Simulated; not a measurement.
# Dielectric response of MgSe (110) films, part 2 of 4

How well do thin rocksalt MgSe (110) films screen a perpendicular field?

Plane-wave DFT, PBEsol, built-in PAW.

So far. Step 2 (Relaxation, 10 atoms, units 5): The gap is 0.77 eV, with the valence edge 4.81 eV and the conduction edge 4.04 eV under the upper vacuum level.

### 3. Atoms held, 10 atoms, units 5, field 0.1 V/Å

A sawtooth potential applies the field, turning back in the middle of the vacuum. With the dipole correction the typed value is the field outside the slab. The induced dipole is small, so the SCF threshold is tight.

Contents of input.yaml:

```yaml
crystal:
  lattice:
    - [3.86080303, 0.0, 0.0]
    - [0.0, 5.46, 0.0]
    - [0.0, 0.0, 25.7216060506]
  atoms:
    - { symbol: Mg, position: [0.5, 0.5, 0.3599008299] }
    - { symbol: Se, position: [0.5, 0.0, 0.3479473883] }
    - { symbol: Mg, position: [0.0, 0.0, 0.4193358926] }
    - { symbol: Se, position: [0.0, 0.5, 0.4259294046] }
    - { symbol: Mg, position: [0.5, 0.5, 0.4999999693] }
    - { symbol: Se, position: [0.5, 0.0, 0.5000001223] }
    - { symbol: Mg, position: [0.0, 0.0, 0.5806639267] }
    - { symbol: Se, position: [0.0, 0.5, 0.5740706575] }
    - { symbol: Mg, position: [0.5, 0.5, 0.6400991762] }
    - { symbol: Se, position: [0.5, 0.0, 0.6520526324] }
kpoints:
  mp_grid: { grid: [8, 6, 1] }
hamiltonian:
  xc: pbesol
scf:
  occupations: { method: fixed }
  convergence: { dr2_threshold: 1.0e-10 }
efield:
  axis: 3
  dipole_correction: true
  ramp_position: 0.9592
  ramp_width: 0.0816
  amplitude: 0.1
output:
  write_potential: true
  write_density: true
  volumetric_format: npy
```

The run is started by

```
$ dft run input.yaml --threads 4 --pin off --max-ram 12288MiB --backend cpu --events-out ev --progress --plain --runs-dir out
```

Numbers of over 12 decimals in the logs are rounded to 6 here.

Log:

```text
[...]
Crystal: 10 atoms, lattice volume = 542.211 Å³
Basis set: ecut = 420 eV, 10639 PW (Γ)
Bands: 78, of which v1, the nominal top of the filled ones, is band 65 counted from 1 (64 counted from 0)
Symmetry: 4 space group operations
k-points: 20 of 48
[...]
SCF iter   1: F=—  HF=-36694.265385 eV  |F-HF|=—  |Δ(HF+E_count)|=         —  Δρ=2.38e-2  dr2=7.40e0  ethr=3.10e-3  p=0.117 e·Å  D=3.90e-2 V/Å  ΔV_dip=-1.00 eV  dr2_dipole=1.17e-3  V_vac-E_F(+/−)=7.65/6.36 eV  ⟨swp⟩=5.5  Hψ=4884  notcnv=0  defer=202
[...]
SCF iter  13: F=-36691.677501 eV  HF=-36691.677501 eV  |F-HF|=5.09e-11  |Δ(HF+E_count)|=  4.22e-10  Δρ=4.11e-8  dr2=9.95e-12  ethr=1.00e-12  p=0.107 e·Å  D=3.58e-2 V/Å  ΔV_dip=-0.92 eV  dr2_dipole=3.28e-15  V_vac-E_F(+/−)=5.42/4.05 eV  ⟨swp⟩=23.0  Hψ=7486  notcnv=0
SCF 1 converged in 13 iterations: F = -36691.677501 eV  dr2 = 9.95e-12
[...]
WARN: The output density's exchange-correlation potential varies sharply where the density is thin. Do not read a vacuum level from v_tot or v_xc, or from such a field of the output density. On a cell that repeats whose density bears no net charge and no dipole along the vacuum's axis use v_es (v_loc + v_h of the components); under efield.dipole_correction with no amplitude use v_es + v_field, which holds any externa [...]
SCF converged after 13 iterations
[...]
Free energy (F): -36691.677501 eV
[...]
Internal energy: -36691.677501 eV  (E = F + TS)
E sigma→0 (E₀):  -36691.677501 eV
Fermi energy:    0.096534 eV
Dipole field:    D = 0.035828 V/Å  (p = 0.107355 e·Å, saw-weighted, corrected)
Work function:   not extracted (applied field tilts the vacuum); planar V_es + V_field profile in the machine report
[...]
--- Band table (eV; the first three rows and the last of 20) ---
  k-point 0: bands = [... 61 lower, -0.7071, -0.3538, -0.0108, 0.0965, 0.8240, 1.7364, 2.3535, 3.4022, ... 9 higher]
  k-point 1: bands = [... 61 lower, -0.7387, -0.4104, -0.0561, 0.0546, 1.4326, 1.9050, 2.5909, 3.4860, ... 9 higher]
  k-point 2: bands = [... 61 lower, -0.7702, -0.5926, -0.1177, -0.0076, 2.1355, 2.4667, 3.0678, 3.3598, ... 9 higher]
  k-point 19: bands = [... 61 lower, -1.3803, -1.2897, -1.0012, -0.4688, 2.6817, 3.5656, 4.0354, 4.1214, ... 9 higher]
```

Wall time 35 s (4 threads of Arm Neoverse V1, shared host); peak memory 1.6 GiB; 2.3 min of CPU time.

This step gave:

```yaml
gap_on_the_k_mesh: 0.7275 eV
dipole_along_the_normal: 0.1074 e·Å
```

The dipole is 0.107 e·Å, and the gap on the mesh 0.727 eV.

### 4. Single point, 10 atoms, units 5, field -0.1 V/Å

Edit input.yaml of step 3 so:

```diff
@@ -28,3 +28,3 @@
   ramp_width: 0.0816
-  amplitude: 0.1
+  amplitude: -0.1
 output:
```

Log:

```text
[...]
Crystal: 10 atoms, lattice volume = 542.211 Å³
Basis set: ecut = 420 eV, 10639 PW (Γ)
Bands: 78, of which v1, the nominal top of the filled ones, is band 65 counted from 1 (64 counted from 0)
Symmetry: 4 space group operations
k-points: 20 of 48
[...]
k-point 0: bands = [... 61 lower, -0.7071, -0.3538, -0.0108, 0.0965, 0.8240, 1.7364, 2.3535, 3.4022, ... 9 higher]
  k-point 1: bands = [... 61 lower, -0.7387, -0.4104, -0.0560, 0.0545, 1.4326, 1.9050, 2.5909, 3.4860, ... 9 higher]
  k-point 2: bands = [... 61 lower, -0.7702, -0.5926, -0.1177, -0.0077, 2.1356, 2.4667, 3.0678, 3.3598, ... 9 higher]
  k-point 19: bands = [... 61 lower, -1.3803, -1.2897, -1.0012, -0.4688, 2.6817, 3.5656, 4.0354, 4.1214, ... 9 higher]
[key lines of the parts left out:]
SCF converged after 13 iterations
Free energy (F): -36691.677502 eV
Fermi energy:    0.096498 eV
Dipole field:    D = -0.035830 V/Å  (p = -0.107363 e·Å, saw-weighted, corrected)
```

Elapsed: 34 s, on 4 threads; peak memory 1.6 GiB.

The dipole is -0.107 e·Å, and the gap on the mesh 0.728 eV.

### 5. Response with the atoms held, 10 atoms, units 5

This step: plane-wave DFT, PBEsol, built-in PAW; response to a field along the normal, atoms held.

The two fields give this film's response with the atoms held: the electronic part.

This step gave:

| Property | Result |
| --- | --- |
| equivalent conductor thickness p/(ε₀AE) | 9.216 Å |
| distance between the outer atoms | 7.822 Å |
| thickness | 9.652 Å |

Local field over the applied field, running mean. From the potentials at -0.1 and 0.1 V/Å; running mean over 1.93 Å, taken twice. Table of local field over applied field by z:

```
z (Å)  local field over applied field
    5                           0.990
    6                           0.939
    7                           0.757
    8                           0.439
    9                           0.180
   10                           0.115
   11                           0.141
   12                           0.144
   13                           0.139
   14                           0.146
   15                           0.134
   16                           0.116
   17                           0.234
   18                           0.532
   19                           0.825
   20                           0.962
   21                           0.994
```

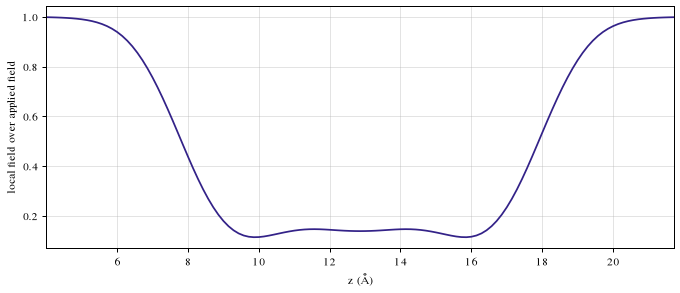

Local field over applied field against z.

The induced electron density oscillates, so the rows of the table below give means over windows of 1 Å about each position, cut where the curve ends. Its maxima inside the range that stand out by 2 % of the span (Å: e/Å³ per V/Å): 7.9: 0.00306, 11.6: 6.8e-4, 13.3: 4.6e-4, 15.4: 0.00101. Its minima: 10.3: -0.00101, 12.4: -4.6e-4, 14.1: -6.8e-4, 17.9: -0.00306.

Electrons, planar mean, per unit field. Induced electron density against z; means over each step:

```
z (Å)  induced electron density (e/Å³ per V/Å)
    5                                   4.3e-5
    6                                   3.0e-4
    7                                  0.00154
    8                                  0.00255
    9                                   8.2e-4
   10                                  -5.8e-4
   11                                   8.3e-6
   12                                   6.0e-5
   13                                   1.1e-4
   14                                  -3.3e-4
   15                                   4.0e-4
   16                                   1.8e-4
   17                                 -0.00118
   18                                 -0.00268
   19                                 -0.00104
   20                                  -1.8e-4
   21                                  -2.4e-5
```

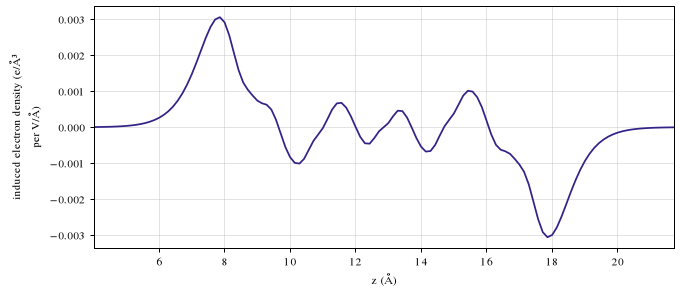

Induced electron density, plotted against z.

By hand: between -0.1 and 0.1 V/Å the dipole changes by 0.2147 e·Å, a slope of 1.074 e·Å²/V. A perfect conductor of thickness t has p = ε₀AEt, so t = 180.95 × 1.074 / 21.080 = 9.22 Å (e/ε₀ = 180.95 V·Å, A in Å²).

The induced dipole is that of a conductor 9.22 Å thick.

### 6. Relaxing in the field, 10 atoms, field 0.05 V/Å

This step: plane-wave DFT, PBEsol, built-in PAW.

Now the atoms may follow the field. A weak field makes forces of meV/Å to tens of meV/Å, so the force tolerance is set well below the usual one.

Edit input.yaml of step 4 so:

```diff
@@ -26,5 +26,8 @@
   dipole_correction: true
-  ramp_position: 0.9592
-  ramp_width: 0.0816
-  amplitude: -0.1
+  ramp_position: 0.97
+  ramp_width: 0.06
+  amplitude: 0.05
+relax:
+  f_tol: 0.0006
+  max_steps: 70
 output:
```

Log:

```text
[...]
Crystal: 10 atoms, lattice volume = 542.211 Å³
Basis set: ecut = 420 eV, 10639 PW (Γ), exchange–correlation on 54×80×360 points (8 copies of the dense FFT grid, shifted against one another)
Bands: 78, of which v1, the nominal top of the filled ones, is band 65 counted from 1 (64 counted from 0)
Symmetry: 4 space group operations
k-points: 20 of 48
[...]
SCF iter   1: F=—  HF=-36694.261061 eV  |F-HF|=—  |Δ(HF+E_count)|=         —  Δρ=2.38e-2  dr2=7.41e0  ethr=3.10e-3  p=0.058 e·Å  D=1.95e-2 V/Å  ΔV_dip=-0.50 eV  dr2_dipole=2.96e-4  V_vac-E_F(+/−)=7.36/6.69 eV  ⟨swp⟩=5.7  Hψ=4726  notcnv=0  defer=199
[...]
SCF iter  13: F=-36691.673317 eV  HF=-36691.673317 eV  |F-HF|=8.00e-11  |Δ(HF+E_count)|=   1.32e-9  Δρ=4.54e-8  dr2=1.18e-11  ethr=1.00e-12  p=0.054 e·Å  D=1.79e-2 V/Å  ΔV_dip=-0.46 eV  dr2_dipole=1.69e-19  V_vac-E_F(+/−)=5.13/4.42 eV  ⟨swp⟩=7.0  Hψ=7288  notcnv=0
SCF 1 converged in 13 iterations: F = -36691.673317 eV  dr2 = 1.18e-11
[...]
relax step   1: F+E_penalty+E_count = -36691.67331719 eV  Δ(F+E_penalty+E_count) = +0.000e0 eV  max|allowed force component| = 1.925e-2 eV/Å  Δτ_max = 0.0000 Å  (13 SCF iters, accepted)
[...]
SCF iter   9: F=-36691.673402 eV  HF=-36691.673402 eV  |F-HF|=1.75e-10  |Δ(HF+E_count)|=   1.65e-9  Δρ=7.90e-8  dr2=3.20e-11  ethr=1.00e-12  p=0.062 e·Å  D=2.07e-2 V/Å  ΔV_dip=-0.53 eV  dr2_dipole=2.18e-13  V_vac-E_F(+/−)=5.12/4.47 eV  ⟨swp⟩=7.2  Hψ=7252  notcnv=0
SCF 2 converged in 9 iterations: F = -36691.673402 eV  dr2 = 3.20e-11
relax step   2: F+E_penalty+E_count = -36691.67340168 eV  Δ(F+E_penalty+E_count) = -8.449e-5 eV  max|allowed force component| = 1.782e-2 eV/Å  Δτ_max = 0.0070 Å  (9 SCF iters, accepted)
SCF iter   1: F=—  HF=-36691.673608 eV  |F-HF|=—  |Δ(HF+E_count)|=         —  Δρ=6.22e-5  dr2=8.78e-5  ethr=9.00e-7  p=0.062 e·Å  D=2.07e-2 V/Å  ΔV_dip=-0.53 eV  dr2_dipole=3.45e-5  V_vac-E_F(+/−)=5.12/4.47 eV  ⟨swp⟩=3.6  Hψ=2445  notcnv=0  defer=220
[...]
SCF iter   8: F=-36691.673456 eV  HF=-36691.673456 eV  |F-HF|=4.73e-10  |Δ(HF+E_count)|=  9.82e-10  Δρ=1.33e-7  dr2=7.05e-11  ethr=1.00e-12  p=0.059 e·Å  D=1.98e-2 V/Å  ΔV_dip=-0.51 eV  dr2_dipole=1.78e-12  V_vac-E_F(+/−)=5.13/4.46 eV  ⟨swp⟩=7.2  Hψ=7102  notcnv=0
SCF 3 converged in 8 iterations: F = -36691.673456 eV  dr2 = 7.05e-11
relax step   3: F+E_penalty+E_count = -36691.67345587 eV  Δ(F+E_penalty+E_count) = -5.419e-5 eV  max|allowed force component| = 1.470e-3 eV/Å  Δτ_max = 0.0036 Å  (8 SCF iters, accepted)
SCF iter   1: F=—  HF=-36691.673456 eV  |F-HF|=—  |Δ(HF+E_count)|=         —  Δρ=3.96e-6  dr2=3.42e-7  ethr=1.95e-9  p=0.059 e·Å  D=1.98e-2 V/Å  ΔV_dip=-0.51 eV  dr2_dipole=1.34e-8  V_vac-E_F(+/−)=5.13/4.46 eV  ⟨swp⟩=2.4  Hψ=2338  notcnv=0  defer=178
[...]
SCF iter   5: F=-36691.673456 eV  HF=-36691.673456 eV  |F-HF|=5.09e-11  |Δ(HF+E_count)|=  4.22e-10  Δρ=1.18e-7  dr2=6.50e-11  ethr=1.00e-12  p=0.059 e·Å  D=1.98e-2 V/Å  ΔV_dip=-0.51 eV  dr2_dipole=1.24e-13  V_vac-E_F(+/−)=5.13/4.46 eV  ⟨swp⟩=6.0  Hψ=7973  notcnv=0
SCF 4 converged in 5 iterations: F = -36691.673456 eV  dr2 = 6.50e-11
relax step   4: F+E_penalty+E_count = -36691.67345632 eV  Δ(F+E_penalty+E_count) = -4.512e-7 eV  max|allowed force component| = 5.890e-4 eV/Å  Δτ_max = 0.0002 Å  (5 SCF iters, accepted)
NSCF: frozen V_eff on 20 k-points
the search or the solves at the SCF's close seem to have found levels that the self-consistency loop had missed (the run counts 1). By its estimate they hold under 1e-12 electrons; where the run keeps them, the occupations were computed again with them
SCF converged after 5 iterations
[...]
Free energy (F): -36691.673456 eV
[...]
Internal energy: -36691.673456 eV  (E = F + TS)
E sigma→0 (E₀):  -36691.673456 eV
Fermi energy:    0.056582 eV
Dipole field:    D = 0.019751 V/Å  (p = 0.059181 e·Å, saw-weighted, corrected)
Work function:   not extracted (applied field tilts the vacuum); planar V_es + V_field profile in the machine report
[...]
--- Forces (eV/Å), atoms counted from 1 ---
  atom   1  Mg     0.00000000     0.00000000     0.00048724
  atom   2  Se     0.00000000     0.00000000     0.00009982
  atom   3  Mg     0.00000000     0.00000000    -0.00023877
  atom   4  Se     0.00000000     0.00000000    -0.00058487
  atom   5  Mg     0.00000000     0.00000000     0.00031311
  atom   6  Se     0.00000000     0.00000000     0.00018608
  atom   7  Mg     0.00000000     0.00000000    -0.00024452
  atom   8  Se     0.00000000     0.00000000    -0.00058900
  atom   9  Mg     0.00000000     0.00000000     0.00048567
  atom  10  Se     0.00000000     0.00000000     0.00008512
  max |Σ_I F_I| component: 1.25e-7 eV/Å
--- Band table (eV; the first three rows and the last of 20) ---
  k-point 0: bands = [... 61 lower, -0.7074, -0.3533, 0.0299, 0.0566, 0.8278, 1.7352, 2.3552, 3.4046, ... 9 higher]
  k-point 1: bands = [... 61 lower, -0.7399, -0.4101, -0.0150, 0.0146, 1.4402, 1.9004, 2.5924, 3.4901, ... 9 higher]
  k-point 2: bands = [... 61 lower, -0.7739, -0.5920, -0.0782, -0.0464, 2.1525, 2.4526, 3.0701, 3.3593, ... 9 higher]
  k-point 19: bands = [... 61 lower, -1.3778, -1.2903, -1.0024, -0.4703, 2.6860, 3.5635, 4.0373, 4.1264, ... 9 higher]
--- Relaxed structure (4 steps of the walk, 4 accepted, 0 SCFs on fresh bases) ---
  F+E_penalty+E_count = -36691.67345632 eV   max|allowed force component| = 5.890e-4 eV/Å
  atoms:
    - { symbol: Mg, position: [0.5, 0.5, 0.360022] }
    - { symbol: Se, position: [0.5, 0.0, 0.347834] }
    - { symbol: Mg, position: [0.0, 0.0, 0.419329] }
    - { symbol: Se, position: [0.0, 0.5, 0.425962] }
    - { symbol: Mg, position: [0.5, 0.5, 0.500119] }
    - { symbol: Se, position: [0.5, 0.0, 0.499866] }
    - { symbol: Mg, position: [0.0, 0.0, 0.580641] }
    - { symbol: Se, position: [0.0, 0.5, 0.574097] }
    - { symbol: Mg, position: [0.5, 0.5, 0.640215] }
    - { symbol: Se, position: [0.5, 0.0, 0.651914] }
```

Elapsed: 78 s, on 4 threads; peak memory 1.4 GiB; 5.1 min of CPU time.

Hardly anything moved in the relaxation; the energy changed by under 0.2 meV an atom.

This step gave:

```
gap on the k-mesh       : 0.7713 eV
dipole along the normal : 0.05918 e·Å
```

The relaxation took 4 steps and lowered the energy by 1.4e-4 eV; the largest force on the free atoms ends at 5.9e-4 eV/Å.

The dipole is 0.0592 e·Å, and the gap on the mesh 0.771 eV.

### 7. Relaxing in the field, 10 atoms, field -0.05 V/Å

The opposite sign, again from the field-free geometry; the difference of the two cancels what relaxes without a field.

Edit input.yaml of step 6 so:

```diff
@@ -28,3 +28,3 @@
   ramp_width: 0.06
-  amplitude: 0.05
+  amplitude: -0.05
 relax:
```

Log:

```text
[...]
Crystal: 10 atoms, lattice volume = 542.211 Å³
Basis set: ecut = 420 eV, 10639 PW (Γ), exchange–correlation on 54×80×360 points (8 copies of the dense FFT grid, shifted against one another)
Bands: 78, of which v1, the nominal top of the filled ones, is band 65 counted from 1 (64 counted from 0)
Symmetry: 4 space group operations
k-points: 20 of 48
[...]
- { symbol: Se, position: [0.5, 0.0, 0.348086] }
    - { symbol: Mg, position: [0.0, 0.0, 0.419359] }
    - { symbol: Se, position: [0.0, 0.5, 0.425903] }
    - { symbol: Mg, position: [0.5, 0.5, 0.499881] }
    - { symbol: Se, position: [0.5, 0.0, 0.500134] }
    - { symbol: Mg, position: [0.0, 0.0, 0.580671] }
    - { symbol: Se, position: [0.0, 0.5, 0.574038] }
    - { symbol: Mg, position: [0.5, 0.5, 0.639978] }
    - { symbol: Se, position: [0.5, 0.0, 0.652166] }
[key lines of the parts left out:]
SCF converged after 5 iterations
Free energy (F): -36691.673456 eV
Fermi energy:    0.056582 eV
Dipole field:    D = -0.019751 V/Å  (p = -0.059182 e·Å, saw-weighted, corrected)
```

Elapsed: 78 s, on 4 threads; peak memory 1.4 GiB; 5.1 min of CPU time.

No atom moved by 0.005 Å in the relaxation.

The relaxation took 4 steps and lowered the energy by 1.4e-4 eV; the largest force on the free atoms ends at 5.9e-4 eV/Å.

The dipole is -0.0592 e·Å, and the gap on the mesh 0.771 eV.

### 8. Response with the atoms relaxed, 10 atoms, units 5

This step: plane-wave DFT, PBEsol, built-in PAW; response to a field along the normal, atoms relaxed.

The two relaxed runs give the static response.

This step gave:

```yaml
equivalent_conductor_thickness_p_eps_0ae: 10.16 Å
distance_between_the_outer_atoms: 7.821 Å
```

Local field over the applied field, running mean. From the potentials at -0.05 and 0.05 V/Å; running mean over 1.93 Å, taken twice. Table of local field over applied field by z:

```
z (Å)  local field over applied field
    6                           0.923
    8                           0.400
   10                        -0.00574
   12                          0.0873
   14                          0.0675
   16                         -1.1e-4
   18                           0.492
   20                           0.956
```

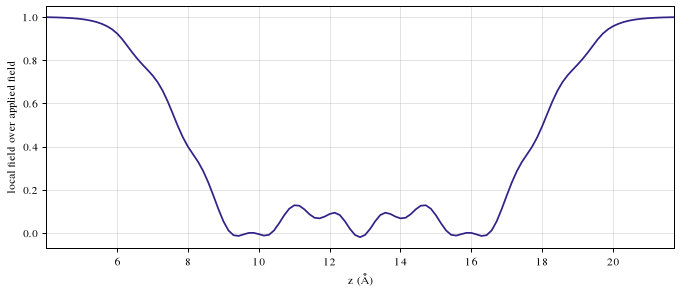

Local field over applied field, plotted against z.

The induced dipole is that of a conductor 10.16 Å thick.

[end of part 2 of 4]

[Logs are printed without paths, hosts, clocks, repeated set-up lines and the standing remarks that a program may print on its own settings, such as how far it seeks lower states.]

[Hosts, paths, dates, database ids (printed as entryN), source tags and the programs' standing remarks are cut or masked in the printed files.]

[Maps of the electrostatic potential energy from the program leave out the sawtooth potential of an applied field or a dipole correction, so their vacuum need not be flat; planar profiles and work functions include it.]
